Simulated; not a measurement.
System: Np¹²⁺ (Z = 93, 81 electrons), configuration [Xe] 4f14 5d10 6s2 6p1 (high spin). Theory: scalar-relativistic Kohn-Sham, r2SCAN, spin-polarised, spherical densities, finite nucleus (computed with the in-house radial solver).

```
Z 93
configuration [Hg] 6p1
relativity scalar-relativistic
functional r2scan,r2scan
spin polarised
nucleus finite rms 5.7436 fm
c 137.035999084
```

Wanted: the number of electrons inside radius r (solid) and the radial density 4πr²ρ (dashed).

The count levels off at 81 electrons. Half of them lie within 0.293 bohr, 90 % within 0.894 bohr and 99 % within 1.61 bohr. The radial density has minima at 0.0169, 0.0737 and 0.205 bohr, where the count stands at 1.8, 10.9 and 30.1; these part the shells that the density resolves.

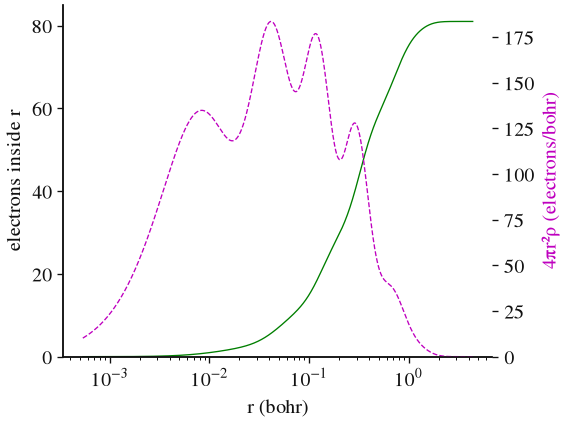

The run behind this needed 0.36 s on one thread (processor not recorded).
